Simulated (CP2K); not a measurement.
## Near-edge X-ray absorption of 2-formylthiophene by TDDFT

Where do the core excitations of 2-formylthiophene lie (O K edge), and which settings decide that?

Method: linear-response TDDFT with core-valence separation, all-electron GAPW, in CP2K 2026.2.

### 1. Set-up

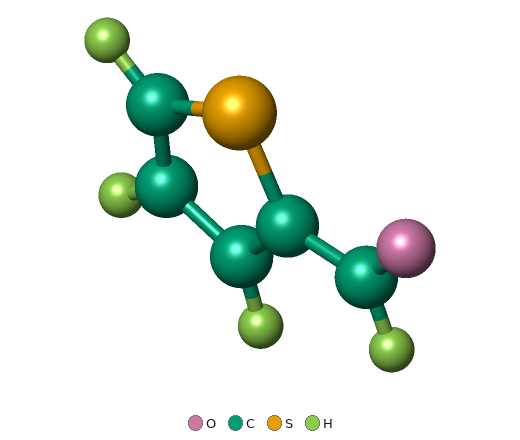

The cell as given, from a free direction (oxygen pink, carbon teal, sulfur orange, hydrogen green).

Bond lengths: O1–C2 1.229 Å, C2–C3 1.447 Å, C3–C4 1.381 Å, C4–C5 1.426 Å, C5–C6 1.377 Å, C3–S7 1.710 Å, C6–S7 1.710 Å, C2–H8 1.104 Å, C4–H9 1.084 Å, C5–H10 1.083 Å, C6–H11 1.082 Å. Angles: O1–C2–C3 126.6°, O1–C2–H8 119.0°, C3–C2–H8 114.4°, C2–C3–C4 127.9°, C2–C3–S7 120.4°, C4–C3–S7 111.7°, C3–C4–C5 112.2°, C3–C4–H9 123.8°, C5–C4–H9 124.0°, C4–C5–C6 111.9°, C4–C5–H10 124.7°, C6–C5–H10 123.3°, C5–C6–S7 112.0°, C5–C6–H11 127.9°.

### 2. Geometry

The start structure is a rough guess, built from the bonding pattern.

run.inp reads:

```
&GLOBAL
  PROJECT mol
  RUN_TYPE GEO_OPT
  PRINT_LEVEL LOW
  PREFERRED_DIAG_LIBRARY SCALAPACK
&END GLOBAL
&MOTION
  &GEO_OPT
    OPTIMIZER BFGS
    MAX_ITER 60
    MAX_FORCE 6.0E-4
    MAX_DR 6.0E-3
    RMS_DR 3.0E-3
  &END GEO_OPT
&END MOTION
&FORCE_EVAL
  &DFT
    BASIS_SET_FILE_NAME BASIS_MOLOPT_UZH
    POTENTIAL_FILE_NAME POTENTIAL_UZH
    CHARGE 0
    &MGRID
      CUTOFF 320
      REL_CUTOFF 40
    &END MGRID
    &SCF
      EPS_SCF 1.0E-6
      MAX_SCF 60
    &END SCF
    &XC
      &XC_FUNCTIONAL PBE
      &END XC_FUNCTIONAL
    &END XC
  &END DFT
  &SUBSYS
    &CELL
      ABC 13 13 13
      PERIODIC XYZ
    &END CELL
    &TOPOLOGY
      &CENTER_COORDINATES
      &END CENTER_COORDINATES
    &END TOPOLOGY
    &COORD
      O     2.875400    1.019500    0.557400
      C     2.141300    0.157300    0.079900
      C     0.694400    0.156200    0.084500
      C    -0.155000   -0.796900   -0.443100
      C    -1.528000   -0.461300   -0.251400
      C    -1.677200    0.734400    0.414900
      S    -0.170300    1.443500    0.804300
      H     2.596100   -0.721000   -0.410700
      H     0.184600   -1.695500   -0.944700
      H    -2.363500   -1.065300   -0.584700
      H    -2.597800    1.229200    0.693600
    &END COORD
    &KIND O
      BASIS_SET TZV2P-MOLOPT-PBE-GTH-q6
      POTENTIAL GTH-PBE-q6
    &END KIND
    &KIND C
      BASIS_SET TZV2P-MOLOPT-PBE-GTH-q4
      POTENTIAL GTH-PBE-q4
    &END KIND
    &KIND S
      BASIS_SET TZV2P-MOLOPT-PBE-GTH-q6
      POTENTIAL GTH-PBE-q6
    &END KIND
    &KIND H
      BASIS_SET TZV2P-MOLOPT-PBE-GTH-q1
      POTENTIAL GTH-PBE-q1
    &END KIND
  &END SUBSYS
&END FORCE_EVAL
```

Started as:

```
> OMP_NUM_THREADS=2 cp2k.psmp -i run.inp -o run.out
```

Numbers of over 12 decimals in the logs are rounded to 6 here.

What it wrote:

```text
 [... set-up and first SCF ...]
    19 DIIS/Diag.  0.84E-06    2.0     0.00000064       -57.0206540959 -1.53E-12
  *** SCF run converged in    19 steps ***
  Electronic density on regular grids:        -35.9999999990        0.0000000010
  Core density on regular grids:               35.9999999973       -0.0000000027
  Total charge density on r-space grids:       -0.0000000017
  Total charge density g-space grids:          -0.0000000017
  Overlap energy of the core charge distribution:               2.50934e-06
[...]
Total charge density on r-space grids:        0.0000000555
  Total charge density g-space grids:           0.0000000555
  Overlap energy of the core charge distribution:               2.2105e-06
  Self energy of the core charge distribution:               -137.998399
  Core Hamiltonian energy:                                     39.901904
  Hartree energy:                                              56.880523
  Exchange-correlation energy:                                -15.805944
  Total energy:                                               -57.021914
 ENERGY| Total FORCE_EVAL ( QS ) energy [hartree]            -57.021914
```

Wall time 6.2 min (2 threads of Arm Neoverse N1, shared host); peak memory 1.2 GiB; 11 min of CPU time.

The optimisation converged. Bond lengths (Å): O1–C2 1.231, C2–C3 1.455, C3–C4 1.390, C3–S7 1.733, C4–C5 1.413, C5–C6 1.383, C6–S7 1.712, C–H 1.087 to 1.118.

### 3. O K edge, PBEh(45%), aug-cc-pVDZ

One atom of each bonding pattern is excited: O1 (bonded to C).

run.inp reads:

```
&GLOBAL
  PROJECT mol
  RUN_TYPE ENERGY
  PRINT_LEVEL LOW
  PREFERRED_DIAG_LIBRARY SCALAPACK
&END GLOBAL
&FORCE_EVAL
  &DFT
    BASIS_SET_FILE_NAME EMSL_BASIS_SETS
    POTENTIAL_FILE_NAME POTENTIAL
    AUTO_BASIS RI_XAS MEDIUM
    CHARGE 0
    &MGRID
      CUTOFF 300
      REL_CUTOFF 50
      NGRIDS 5
    &END MGRID
    &QS
      METHOD GAPW
    &END QS
    &POISSON
      PERIODIC NONE
      PSOLVER WAVELET
    &END POISSON
    &SCF
      SCF_GUESS ATOMIC
      EPS_SCF 1.0E-07
      MAX_SCF 60
    &END SCF
    &XC
      &XC_FUNCTIONAL
        &HYB_GGA_XC_PBEH
          _BETA 0.45
        &END HYB_GGA_XC_PBEH
      &END XC_FUNCTIONAL
      &HF
        FRACTION 0.45
        &MEMORY
          MAX_MEMORY 4800
        &END MEMORY
      &END HF
    &END XC
    &XAS_TDP
      &DONOR_STATES
        DEFINE_EXCITED BY_INDEX
        ATOM_LIST 1
        STATE_TYPES 1s
        N_SEARCH 11
        LOCALIZE
      &END DONOR_STATES
      TAMM_DANCOFF T
      N_EXCITED 30
      GRID O 150 200
      &KERNEL
        RI_REGION 3
        &XC_FUNCTIONAL
          &HYB_GGA_XC_PBEH
            _BETA 0.45
          &END HYB_GGA_XC_PBEH
        &END XC_FUNCTIONAL
        &EXACT_EXCHANGE
          FRACTION 0.45
        &END EXACT_EXCHANGE
      &END KERNEL
    &END XAS_TDP
    &LOCALIZE
    &END LOCALIZE
  &END DFT
  &SUBSYS
    &CELL
      ABC 14 14 14
      PERIODIC NONE
    &END CELL
    &TOPOLOGY
      &CENTER_COORDINATES
      &END CENTER_COORDINATES
    &END TOPOLOGY
    &COORD
      O     2.868112    1.047159    0.556888
      C     2.150984    0.165534    0.083989
      C     0.696489    0.170204    0.098831
      C    -0.152006   -0.792734   -0.434070
      C    -1.518285   -0.476189   -0.257932
      C    -1.687797    0.725269    0.406032
      S    -0.201052    1.467576    0.816464
      H     2.595412   -0.732291   -0.411750
      H     0.217948   -1.688250   -0.930778
      H    -2.345491   -1.093448   -0.600798
      H    -2.624315    1.207172    0.673124
    &END COORD
    &KIND O
      BASIS_SET aug-cc-pVDZ
      POTENTIAL ALL
    &END KIND
    &KIND C
      BASIS_SET aug-cc-pVDZ
      POTENTIAL ALL
    &END KIND
    &KIND S
      BASIS_SET aug-cc-pVDZ
      POTENTIAL ALL
    &END KIND
    &KIND H
      BASIS_SET aug-cc-pVDZ
      POTENTIAL ALL
    &END KIND
  &END SUBSYS
&END FORCE_EVAL
```

What it wrote:

```text
[banner, memory and clock lines left out]
 [... set-up lines ...]
 [... banner ...]
 TOTAL NUMBERS AND MAXIMUM NUMBERS
  Total number of            - Atomic kinds:                                   4
                             - Atoms:                                         11
                             - Shell sets:                                    76
                             - Shells:                                        85
                             - Primitive Cartesian functions:                154
                             - Cartesian basis functions:                    215
                             - Spherical basis functions:                    201
  Maximum angular momentum of the orbital basis functions:                     2
 SCF PARAMETERS         Density guess:                                    ATOMIC
                        max_scf:                                              60
                        max_scf_history:                                       0
                        max_diis:                                              4
                        eps_scf:                                        1.00E-07
                        eps_scf_history:                                0.00E+00
                        eps_diis:                                       1.00E-01
                        eps_eigval:                                     1.00E-05
                        level_shift [a.u.]:                             0.000000
                        Mixing method:                           DIRECT_P_MIXING
                        No outer SCF
 Extrapolation method: initial_guess
 Number of electrons:                                                         58
 Number of occupied orbitals:                                                 29
 Number of molecular orbitals:                                                29
 Number of orbital functions:                                                201
 Number of independent orbital functions:                                    201
 SCF WAVEFUNCTION OPTIMIZATION
  Step     Update method      Time    Convergence         Total energy    Change
     1 P_Mix/Diag. 0.40E+00   33.7     1.59889341      -668.0019786514 -6.68E+02
     2 P_Mix/Diag. 0.40E+00    6.3     0.94818330      -666.9520895591  1.05E+00
     3 P_Mix/Diag. 0.40E+00    6.8     0.55776231      -666.4703137370  4.82E-01
     4 P_Mix/Diag. 0.40E+00    6.1     0.32467605      -666.2363320385  2.34E-01
     5 P_Mix/Diag. 0.40E+00    6.0     0.18882087      -666.1164040559  1.20E-01
     6 P_Mix/Diag. 0.40E+00    6.0     0.10936465      -666.0520643605  6.43E-02
     7 P_Mix/Diag. 0.40E+00    5.8     0.06307017      -666.0163105626  3.58E-02
     8 DIIS/Diag.  0.18E-02    5.9     0.06005453      -665.9959323707  2.04E-02
     9 DIIS/Diag.  0.33E-03    5.9     0.00124653      -665.9670370403  2.89E-02
    10 DIIS/Diag.  0.72E-03    5.9     0.00179670      -665.9670341151  2.93E-06
    11 DIIS/Diag.  0.13E-03    5.9     0.00043895      -665.9670378990 -3.78E-06
    12 DIIS/Diag.  0.24E-04    5.9     0.00005348      -665.9670379885 -8.95E-08
    13 DIIS/Diag.  0.17E-04    5.8     0.00000811      -665.9670379897 -1.20E-09
    14 DIIS/Diag.  0.12E-04    5.9     0.00000667      -665.9670379899 -1.49E-10
    15 DIIS/Diag.  0.16E-05    5.9     0.00000367      -665.9670379899 -7.47E-11
    16 DIIS/Diag.  0.49E-06    5.9     0.00000119      -665.9670379899 -7.16E-12
    17 DIIS/Diag.  0.45E-06    6.0     0.00000043      -665.9670379899  0.00E+00
    18 DIIS/Diag.  0.15E-06    5.9     0.00000026      -665.9670379899 -3.41E-13
    19 DIIS/Diag.  0.11E-06    6.0     0.00000013      -665.9670379899  0.00E+00
    20 DIIS/Diag.  0.97E-07    6.0     0.00000006      -665.9670379899  3.41E-13
  *** SCF run converged in    20 steps ***
  Electronic density on regular grids:        -39.9267816000       18.0732184000
  Core density on regular grids:               58.0000000000       -0.0000000000
  Hard and soft densities (Lebedev):         -256.9565229502     -238.8833044690
  Total Rho_soft + Rho1_hard - Rho1_soft      -58.0000000812
  Total charge density (r-space):              -0.0000000812
  Total Rho_soft + Rho0_soft (g-space):         0.0000000202
  Overlap energy of the core charge distribution:               8.65348e-06
  Self energy of the core charge distribution:               -396.059241
  Core Hamiltonian energy:                                   -269.806086
  Hartree energy:                                             128.641214
  Exchange-correlation energy:                                -11.319682
  Hartree-Fock Exchange energy:                               -27.239343
  GAPW| Exc from hard and soft atomic rho1:                   -23.887167
  GAPW| local Eh = 1 center integrals:                        -66.296742
  Total energy:                                              -665.967038
  !===========================================================================!
  !                              XAS TDP                                      !
  !    Starting TDDFPT driven X-rays absorption spectroscopy calculations     !
  !===========================================================================!
  # Create and initialize the XAS_TDP environment
 LOCALIZE| The spread relative to a set of orbitals is computed
 LOCALIZE| Orbitals to be localized: Those with index between          1 and       11
 LOCALIZE| Spread defined by the Berry phase operator
 LOCALIZE| Optimal unitary transformation generated by Jacobi algorithm
  XAS_TDP| Reference calculation: Restricted Closed-Shell Kohn-Sham
  XAS_TDP| Tamm-Dancoff Approximation (TDA): On
  XAS_TDP| Transition Dipole Representation: VELOCITY
  XAS_TDP| EPS_PGF_XAS: 1.0E-05 (= EPS_PGF_ORB)
  XAS_TDP| EPS_FILTER: 1.0E-10
  XAS_TDP| Radial Grid(s) Info: Kind,  na,  nr
                                   O, 150, 200
  XAS_TDP| RI Region's Radius:  3.00 Ang
  XAS_TDP| XC Kernel Functional(s) used for the kernel:
 [... set-up lines ...]
  XAS_TDP| Exact Exchange Kernel: Yes
  EXACT_EXCHANGE| Scale: 0.450
  EXACT_EXCHANGE| Potential : Coulomb
  EXACT_EXCHANGE| EPS_SCREENING: 1.0E-08
  XAS_TDP| Overlap matrix occupation:  1.00
  # Localizing core orbitals for better identification
    Spread Functional     sum_in -w_i ln(|z_in|^2)    sum_in w_i(1-|z_in|^2)
                          sum_in w_i(1-|z_in|^2)/n
    Initial Spread (Berry) :                 1.5961944019        1.5929791376
                                             0.1448162852
    Localization by iterative Jacobi rotation
    Localization  for spin   1 converged in   1775 iterations
    Spread Functional     sum_in -w_i ln(|z_in|^2)    sum_in w_i(1-|z_in|^2)
                          sum_in w_i(1-|z_in|^2)/n
    Total Spread (Berry) :                   1.3525066472        1.3505311090
                                             0.1227755554
  # Diagonalize localized MOs wrt the KS matrix in the subspace of each excited
    atom for better donor state identification.
  # Assign the relevant subset of the   11  lowest energy MOs to excited atoms
                    Associated    Associated        Distance to   MO spread (Ang^2)
  Spin  MO index    atom index     atom kind    MO center (Ang)   -w_i ln(|z_ij|^2)
     1         2             1             O          1.292E-04           1.498E-02
  # Integrating the xc kernel on the atomic grids ...
      Excited atom, natoms in RI_REGION:
                 1                    4
  # Computing the RI 3-center Coulomb integrals ...
  # Computing the RI 3-center Exchange integrals for batch    1(/   1) of 1 atoms of kind: O
  # Start of calculations for donor state of type 1s for atom   1 of kind O
    The following localized MO(s) have been associated with the donor state(s)
    based on the overlap with the components of a minimal STO basis:
                                             Spin   MO index     overlap(sum)
                                                1          2          0.99613
    The next best overlap for spin 1 is 0.00000 for MO with index    1
    Mulliken population analysis retricted to the associated MO(s) yields:
                                                  Spin  MO index     charge
                                                     1         2      0.996
    Calculations done:
    First singlet XAS excitation energy (eV):                526.126491
  !===========================================================================!
  !     End of TDDFPT driven X-rays absorption spectroscopy calculations      !
  !===========================================================================!
 ENERGY| Total FORCE_EVAL ( QS ) energy [hartree]           -665.967038
```

Run time: 2.7 min. Hardware: 2 threads; peak memory 2.3 GiB.

201 basis functions. The leading line of an atom is its first one with 35 % of the strongest within 2.5 eV of its lowest line over the strength cut. The first lines with a strength over 0.0015, states within 0.01 eV together:

| atom | energy (eV) | states | strength, one atom |
| --- | --- | --- | --- |
| O1 (bonded to C) | 526.13 | 1 | 0.0411 |
|  | 531.43 | 1 | 0.0032 |
|  | 532.39 | 1 | 0.0019 |
|  | 533.02 | 1 | 0.0019 |
|  | 533.20 | 1 | 0.0020 |
|  | 534.40 | 1 | 0.0018 |
|  | 534.64 | 1 | 0.0088 |

On this uncorrected scale the thresholds (GW2X ionisation energy less its shift, from the run below) lie at O1 533.0 eV; lines above them are discretised continuum.

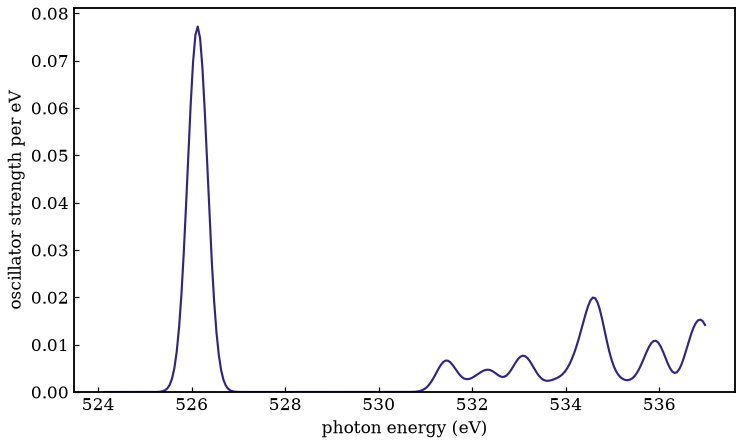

The O K spectrum of all atoms, Gaussian full width 0.5 eV.

### 4. GW2X correction, O K edge

Changed: GW2X switched on. The orbitals of the earlier run with this functional and basis are copied in, so most of the SCF is skipped.

Edit run.inp of step 3 so:

```diff
@@ -25,3 +25,3 @@
     &SCF
-      SCF_GUESS ATOMIC
+      SCF_GUESS RESTART
       EPS_SCF 1.0E-07
@@ -64,2 +64,4 @@
       &END KERNEL
+      &GW2X
+      &END GW2X
     &END XAS_TDP
```

What it wrote:

```text
 [... SCF ...]
 Total energy:                                              -665.967038
 [...]
  # Start of calculations for donor state of type 1s for atom   1 of kind O
    The following localized MO(s) have been associated with the donor state(s)
    based on the overlap with the components of a minimal STO basis:
                                             Spin   MO index     overlap(sum)
                                                1          2          0.99613
    The next best overlap for spin 1 is 0.00000 for MO with index    1
    Mulliken population analysis retricted to the associated MO(s) yields:
                                                  Spin  MO index     charge
                                                     1         2      0.996
    - GW2X correction for donor MO with spin  1 and MO index    2:
                             iteration                convergence (eV)
                                     1                       15.623796
                                     2                        6.089663
                                     3                        0.263210
                                     4                        0.000368
      Final GW2X shift for this donor MO (eV):   4.544692
    Calculations done:
    First singlet XAS excitation energy (eV):                530.671186
    Ionization potentials for XPS (GW2X):                    537.584718
  !===========================================================================!
  !     End of TDDFPT driven X-rays absorption spectroscopy calculations      !
  !===========================================================================!
 ENERGY| Total FORCE_EVAL ( QS ) energy [hartree]           -664.052719
```

Elapsed: 47 s, on 2 threads; peak memory 2.4 GiB.

The closing ENERGY line (-664.053 Ha) differs from the SCF total energy (-665.967 Ha); it is printed after the GW2X step and isn't used here.

Against PBEh(45%) in aug-cc-pVDZ, the leading line moves by +4.54 eV, to 530.67 eV.

| atom | GW2X shift (eV) | core ionisation energy (eV) | leading line (eV) | term value (eV) |
| --- | --- | --- | --- | --- |
| O1 | 4.54 | 537.58 | 530.67 | 6.91 |

### 5. Another functional, O K edge

Changed: functional from PBEh(45%) to PBE0.

Edit run.inp of step 3 so:

```diff
@@ -32,3 +32,2 @@
         &HYB_GGA_XC_PBEH
-          _BETA 0.45
         &END HYB_GGA_XC_PBEH
@@ -36,3 +35,3 @@
       &HF
-        FRACTION 0.45
+        FRACTION 0.25
         &MEMORY
@@ -57,3 +56,2 @@
           &HYB_GGA_XC_PBEH
-            _BETA 0.45
           &END HYB_GGA_XC_PBEH
@@ -61,3 +59,3 @@
         &EXACT_EXCHANGE
-          FRACTION 0.45
+          FRACTION 0.25
         &END EXACT_EXCHANGE
```

What it wrote:

```text
 [... SCF ...]
 Total energy:                                              -665.928325
 [...]
  # Start of calculations for donor state of type 1s for atom   1 of kind O
    The following localized MO(s) have been associated with the donor state(s)
    based on the overlap with the components of a minimal STO basis:
                                             Spin   MO index     overlap(sum)
                                                1          2          0.99542
    The next best overlap for spin 1 is 0.00000 for MO with index    1
    Mulliken population analysis retricted to the associated MO(s) yields:
                                                  Spin  MO index     charge
                                                     1         2      0.996
    Calculations done:
    First singlet XAS excitation energy (eV):                518.316860
  !===========================================================================!
  !     End of TDDFPT driven X-rays absorption spectroscopy calculations      !
  !===========================================================================!
 ENERGY| Total FORCE_EVAL ( QS ) energy [hartree]           -665.928325
```

It took 2.5 min on 2 threads; peak memory 2.3 GiB.

Against PBEh(45%) in aug-cc-pVDZ, the leading line moves by -7.81 eV, to 518.32 eV; the strength of O1's goes from 0.0411 to 0.0317. The next line of O1 over the strength cut lies 3.53 eV higher, against 5.30.

(Continued in part 2 of 2.)

[Banner, clock and machine lines of the logs are left out without a mark of their own.]

[Logs are printed without paths, hosts, clocks, repeated set-up lines and the standing remarks that a program may print on its own settings, such as how far it seeks lower states.]

[Hosts, paths, dates, database ids (printed as entryN), source tags and the programs' standing remarks are cut or masked in the printed files.]
